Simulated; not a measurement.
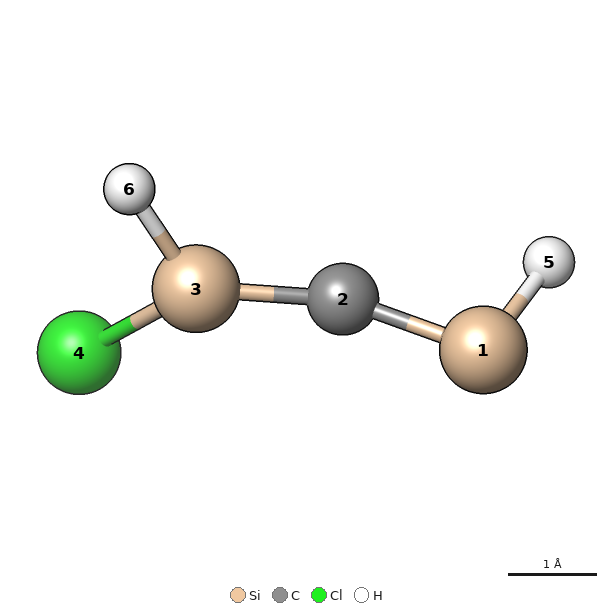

State: charge −1, singlet. The computed structure is the end point of a PBE0-D4/def2-TZVPD optimisation. No frequency run is at hand to confirm it as a minimum.

### What is the geometry at C2?

C2 has 2 neighbours (Si1 at 1.74, Si3 at 1.68 Å); the arrangement is bent.

### How are the neighbours of atom 1 arranged?

Si1 has 2 neighbours (C2 at 1.74, H5 at 1.55 Å); the arrangement is bent.

### Which bond is the longest?

Si3–Cl4, 2.121 Å.

### What is the dihedral angle Si1–C2–Si3–Cl4?

105° in size, that is anticlinal.

Time and hardware: a run of the PBE0-D4/def2-TZVPD calculation behind this (6 atoms in its input) took 2.6 min (wall time) on 2 threads of Arm Neoverse V2. The host was shared, and the program was a development build.
